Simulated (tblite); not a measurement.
# C3H8BCl (SMILES CC(C)BCl): a chain of runs, part 2 of 2

tblite 0.8.0. The steps go on from the part before.

## (4) A geometry optimisation at IPEA1-xTB (run 5)

The input, xtb_job.py:

```python
import json
import numpy as np
from ase import Atoms
from tblite.ase import TBLite
from ase.units import kJ, mol as mol_
from ase.units import Debye
from ase.optimize import FIRE2

molecule = Atoms(
    symbols=["C", "C", "C", "B", "Cl", "H", "H", "H", "H", "H", "H", "H", "H"],
    positions=[
        [-1.274000, -0.549900, 0.324100],
        [0.050200, 0.199500, 0.308700],
        [1.232400, -0.737400, 0.030800],
        [0.134300, 1.461200, -0.601000],
        [-1.242600, 2.091200, -1.477400],
        [-2.109800, 0.106400, 0.573600],
        [-1.485900, -0.986700, -0.655800],
        [-1.254200, -1.365600, 1.052100],
        [0.222000, 0.627100, 1.314000],
        [2.187900, -0.209300, 0.064400],
        [1.140900, -1.197700, -0.957100],
        [1.265500, -1.546000, 0.765700],
        [1.153600, 2.072500, -0.727400],
    ],
)
start = molecule.get_positions()

molecule.calc = TBLite(method="IPEA1-xTB", charge=0, multiplicity=1, verbosity=0)
opt = FIRE2(molecule, trajectory="opt.traj", logfile="-")
done = opt.run(fmax=0.02, steps=300)
print("converged:", done, "after", opt.nsteps, "steps")
print(f"E: {molecule.get_potential_energy() / (kJ / mol_):.6f} kJ/mol")
print(f"Dipole: {np.linalg.norm(molecule.get_dipole_moment()) / Debye:.4f} D")
print("Charges:", np.round(molecule.get_charges(), 4))
print("Final positions (angstrom):")
for a in molecule:
    print(f"{a.symbol:<2} {a.x:12.6f} {a.y:12.6f} {a.z:12.6f}")
print(f"largest displacement {np.linalg.norm(molecule.positions - start, axis=1).max():.4f} angstrom")
json.dump(dict(energy=molecule.get_potential_energy(), forces=molecule.get_forces().tolist(), dipole=molecule.get_dipole_moment().tolist(), charges=molecule.get_charges().tolist(),
               symbols=molecule.get_chemical_symbols(), start=start.tolist(), final=molecule.positions.tolist(), success=bool(done)), open("results.json", "w"))
```

On the command line:

```bash
$ python xtb_job.py
```

What it wrote:

```text
Step     Time          Energy          fmax
FIRE2:    0 hh:mm:ss     -483.336445        2.234623
FIRE2:    1 hh:mm:ss     -483.400340        0.840760
FIRE2:    2 hh:mm:ss     -483.396911        1.359450
FIRE2:    3 hh:mm:ss     -483.411948        0.616483
FIRE2:    4 hh:mm:ss     -483.415896        0.327914
FIRE2:    5 hh:mm:ss     -483.418258        0.194251
FIRE2:    6 hh:mm:ss     -483.418978        0.267508
FIRE2:    7 hh:mm:ss     -483.419055        0.203675
FIRE2:    8 hh:mm:ss     -483.419260        0.186478
FIRE2:    9 hh:mm:ss     -483.419545        0.179146
FIRE2:   10 hh:mm:ss     -483.419887        0.173875
FIRE2:   11 hh:mm:ss     -483.420267        0.168110
FIRE2:   12 hh:mm:ss     -483.420672        0.162277
FIRE2:   13 hh:mm:ss     -483.421099        0.156754
FIRE2:   14 hh:mm:ss     -483.421553        0.151739
FIRE2:   15 hh:mm:ss     -483.422039        0.147341
FIRE2:   16 hh:mm:ss     -483.422558        0.143340
FIRE2:   17 hh:mm:ss     -483.423104        0.139548
FIRE2:   18 hh:mm:ss     -483.423668        0.135656
FIRE2:   19 hh:mm:ss     -483.424241        0.131371
FIRE2:   20 hh:mm:ss     -483.424816        0.126422
FIRE2:   21 hh:mm:ss     -483.425392        0.120710
FIRE2:   22 hh:mm:ss     -483.425965        0.114434
FIRE2:   23 hh:mm:ss     -483.426532        0.107822
FIRE2:   24 hh:mm:ss     -483.427087        0.101262
FIRE2:   25 hh:mm:ss     -483.427627        0.094919
FIRE2:   26 hh:mm:ss     -483.428149        0.088876
FIRE2:   27 hh:mm:ss     -483.428651        0.082974
FIRE2:   28 hh:mm:ss     -483.429178        0.076525
FIRE2:   29 hh:mm:ss     -483.429724        0.069307
FIRE2:   30 hh:mm:ss     -483.430282        0.061335
FIRE2:   31 hh:mm:ss     -483.430843        0.053099
FIRE2:   32 hh:mm:ss     -483.431396        0.045103
FIRE2:   33 hh:mm:ss     -483.431936        0.037427
FIRE2:   34 hh:mm:ss     -483.432457        0.032766
FIRE2:   35 hh:mm:ss     -483.432963        0.029849
FIRE2:   36 hh:mm:ss     -483.433458        0.026675
FIRE2:   37 hh:mm:ss     -483.433944        0.025086
FIRE2:   38 hh:mm:ss     -483.434405        0.022836
FIRE2:   39 hh:mm:ss     -483.434800        0.021525
FIRE2:   40 hh:mm:ss     -483.434965        0.098264
FIRE2:   41 hh:mm:ss     -483.434991        0.056046
FIRE2:   42 hh:mm:ss     -483.435017        0.033393
FIRE2:   43 hh:mm:ss     -483.435034        0.014105
converged: True after 43 steps
E: -46644.390149 kJ/mol
Dipole: 2.2282 D
Charges: [-0.0591 -0.0416 -0.0541  0.0143 -0.054   0.0239  0.025   0.0269  0.0569
  0.0287  0.0291  0.031  -0.0271]
Final positions (angstrom):
C     -1.265417    -0.544776     0.306164
C      0.066130     0.222503     0.304192
C      1.230703    -0.756474     0.034470
B      0.129875     1.505521    -0.626025
Cl    -1.254832     2.048854    -1.431180
H     -2.095519     0.113232     0.570347
H     -1.468279    -0.980727    -0.673384
H     -1.227261    -1.353812     1.040261
H      0.224050     0.591312     1.336534
H      2.193755    -0.244922     0.083717
H      1.129929    -1.215909    -0.949628
H      1.224962    -1.547933     0.787686
H      1.132204     2.128430    -0.768453
largest displacement 0.0726 angstrom
```

It took 0.72 s on 1 thread of Intel Xeon 6975P-C (Granite Rapids), shared host.

The path in brief:

```csv
step,energy from the first frame kept (eV),largest force (eV/Å)
0,0.0000,2.2346
2,-0.0605,1.3594
4,-0.0795,0.3279
6,-0.0825,0.2675
8,-0.0828,0.1865
10,-0.0834,0.1739
12,-0.0842,0.1623
14,-0.0851,0.1517
16,-0.0861,0.1433
18,-0.0872,0.1357
20,-0.0884,0.1264
22,-0.0895,0.1144
24,-0.0906,0.1013
26,-0.0917,0.0889
28,-0.0927,0.0765
30,-0.0938,0.0613
32,-0.0950,0.0451
34,-0.0960,0.0328
36,-0.0970,0.0267
38,-0.0980,0.0228
40,-0.0985,0.0983
42,-0.0986,0.0334
43,-0.0986,0.0141
```

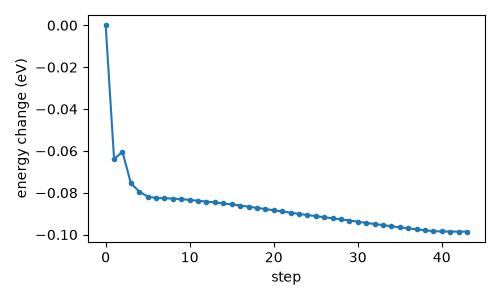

Energy along the run.

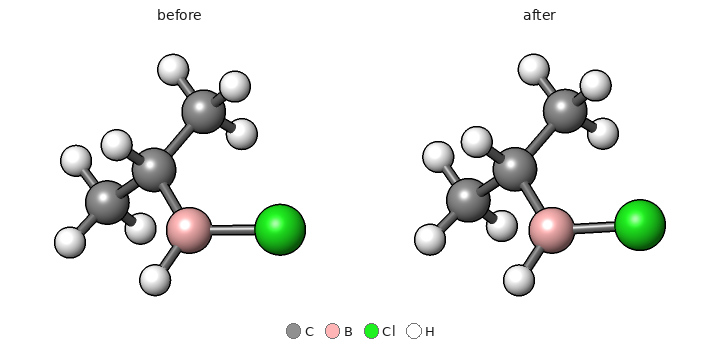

Before and after, at one scale.

After the run. Bond lengths: C1–C2 1.537 Å, C2–C3 1.545 Å, C2–B4 1.586 Å, B4–Cl5 1.691 Å, C1–H6 1.092 Å, C1–H7 1.091 Å, C1–H8 1.093 Å, C2–H9 1.108 Å, C3–H10 1.092 Å, C3–H11 1.091 Å, C3–H12 1.093 Å, B4–H13 1.189 Å. Some angles: C1–C2–C3 109.7°, C1–C2–B4 116.1°, C3–C2–B4 112.3°, C2–B4–Cl5 120.4°, C1–C2–H9 106.8°, C3–C2–H9 105.4°, B4–C2–H9 105.8°, C2–C1–H6 111.0°, C2–C1–H7 111.1°, C2–C1–H8 109.9°.

## (5) A geometry optimisation at IPEA1-xTB (run 6)

The input, job.py:

```python
import json
import numpy as np
from ase import Atoms
from tblite.ase import TBLite
from ase.units import Debye
from ase.optimize import MDMin

system = Atoms(
    symbols=["C", "C", "C", "B", "Cl", "H", "H", "H", "H", "H", "H", "H", "H"],
    positions=[
        [-1.274000, -0.549900, 0.324100],
        [0.050200, 0.199500, 0.308700],
        [1.232400, -0.737400, 0.030800],
        [0.134300, 1.461200, -0.601000],
        [-1.242600, 2.091200, -1.477400],
        [-2.109800, 0.106400, 0.573600],
        [-1.485900, -0.986700, -0.655800],
        [-1.254200, -1.365600, 1.052100],
        [0.222000, 0.627100, 1.314000],
        [2.187900, -0.209300, 0.064400],
        [1.140900, -1.197700, -0.957100],
        [1.265500, -1.546000, 0.765700],
        [1.153600, 2.072500, -0.727400],
    ],
)
start = system.get_positions()

system.calc = TBLite(method="IPEA1-xTB", charge=0, verbosity=0)
opt = MDMin(system, trajectory="opt.traj", logfile="-")
done = opt.run(fmax=0.02, steps=300)
print("converged:", done, "after", opt.nsteps, "steps")
print(f"Energy: {system.get_potential_energy():.6f} eV")
print(f"Dipole: {np.linalg.norm(system.get_dipole_moment()) / Debye:.4f} D")
print("Charges:", np.round(system.get_charges(), 4))
print("Final positions (angstrom):")
for a in system:
    print(f"{a.symbol:<2} {a.x:12.6f} {a.y:12.6f} {a.z:12.6f}")
print(f"largest displacement {np.linalg.norm(system.positions - start, axis=1).max():.4f} angstrom")
json.dump(dict(energy=system.get_potential_energy(), forces=system.get_forces().tolist(), dipole=system.get_dipole_moment().tolist(), charges=system.get_charges().tolist(),
               symbols=system.get_chemical_symbols(), start=start.tolist(), final=system.positions.tolist(), success=bool(done)), open("results.json", "w"))
```

On the command line:

```bash
$ python job.py
```

What it wrote:

```text
Step     Time          Energy          fmax
MDMin:    0 hh:mm:ss     -483.336445        2.234623
MDMin:    1 hh:mm:ss     -483.405140        0.807745
MDMin:    2 hh:mm:ss     -483.413688        0.549372
MDMin:    3 hh:mm:ss     -483.417919        0.352895
MDMin:    4 hh:mm:ss     -483.419179        0.383574
MDMin:    5 hh:mm:ss     -483.417534        0.569431
MDMin:    6 hh:mm:ss     -483.410693        0.968734
MDMin:    7 hh:mm:ss     -483.397772        1.401767
MDMin:    8 hh:mm:ss     -483.366156        2.029591
MDMin:    9 hh:mm:ss     -483.322252        2.837472
MDMin:   10 hh:mm:ss     -483.199521        3.818833
MDMin:   11 hh:mm:ss     -483.099162        5.083996
MDMin:   12 hh:mm:ss     -482.757523        6.165278
MDMin:   13 hh:mm:ss     -482.779429        6.764836
MDMin:   14 hh:mm:ss     -482.616288        6.554407
MDMin:   15 hh:mm:ss     -482.919775        5.654466
MDMin:   16 hh:mm:ss     -482.905518        5.359342
MDMin:   17 hh:mm:ss     -483.034310        5.036082
MDMin:   18 hh:mm:ss     -483.004119        4.913758
MDMin:   19 hh:mm:ss     -483.081053        4.743183
MDMin:   20 hh:mm:ss     -483.052552        4.681747
MDMin:   21 hh:mm:ss     -483.102948        4.590730
MDMin:   22 hh:mm:ss     -483.079189        4.559861
MDMin:   23 hh:mm:ss     -483.113094        4.510654
MDMin:   24 hh:mm:ss     -483.094574        4.501885
MDMin:   25 hh:mm:ss     -483.116877        4.471968
MDMin:   26 hh:mm:ss     -483.103555        4.476230
[... 261 lines of this table left out ...]
MDMin:  288 hh:mm:ss     -483.105186        4.716218
MDMin:  289 hh:mm:ss     -483.056589        4.717356
MDMin:  290 hh:mm:ss     -483.105209        4.716129
MDMin:  291 hh:mm:ss     -483.056592        4.717320
MDMin:  292 hh:mm:ss     -483.105222        4.716117
MDMin:  293 hh:mm:ss     -483.056582        4.717361
MDMin:  294 hh:mm:ss     -483.105214        4.716243
MDMin:  295 hh:mm:ss     -483.056541        4.717579
MDMin:  296 hh:mm:ss     -483.105182        4.716542
MDMin:  297 hh:mm:ss     -483.056478        4.717921
MDMin:  298 hh:mm:ss     -483.105144        4.716861
MDMin:  299 hh:mm:ss     -483.056431        4.718157
MDMin:  300 hh:mm:ss     -483.105139        4.716940
converged: False after 300 steps
Energy: -483.105139 eV
Dipole: 2.1943 D
Charges: [-0.0563 -0.0393 -0.0526  0.0128 -0.0529  0.0307  0.0183  0.0246  0.0559
  0.0352  0.0219  0.0282 -0.0263]
Final positions (angstrom):
C     -1.277177    -0.507974     0.323004
C      0.064141     0.203823     0.288952
C      1.259668    -0.726427     0.060213
B      0.128427     1.508537    -0.635404
Cl    -1.271550     2.065795    -1.397307
H     -2.085066     0.098899     0.566497
H     -1.479765    -0.980808    -0.703969
H     -1.225495    -1.366902     1.037588
H      0.222580     0.600733     1.335396
H      2.187224    -0.261182     0.094669
H      1.144397    -1.231567    -0.964729
H      1.222599    -1.555762     0.806067
H      1.130317     2.118136    -0.796276
largest displacement 0.0889 angstrom
```

It took 2.4 s on 1 thread of Intel Xeon 6975P-C (Granite Rapids), shared host.

The run stopped without converging.

## (6) The series

```csv
run,optimiser,energy (Eh),dipole moment (D),wall time
1,BFGS,-17.765913,2.23,0.56 s
2,LBFGS,-17.765913,2.23,0.56 s
3,BFGSLineSearch,-17.765916,2.23,0.64 s
4,FIRE,-17.765916,2.23,0.72 s
5,FIRE2,-17.765910,2.23,0.72 s
6,MDMin,not converged,–,2.4 s
```

## (7) Results

The summary covers parts 1 to 2.

| quantity | value |
| --- | --- |
| run 5, IPEA1-xTB: total energy at the end | -17.76591 Eh |
| run 5, IPEA1-xTB: dipole moment | 2.23 D |

**Reading.** The lowest energy is that of run 4; the highest lies 0.000 eV above it. All runs together took 5.5 s, the longest 2.4 s. 1 of the 6 runs did not end normally.
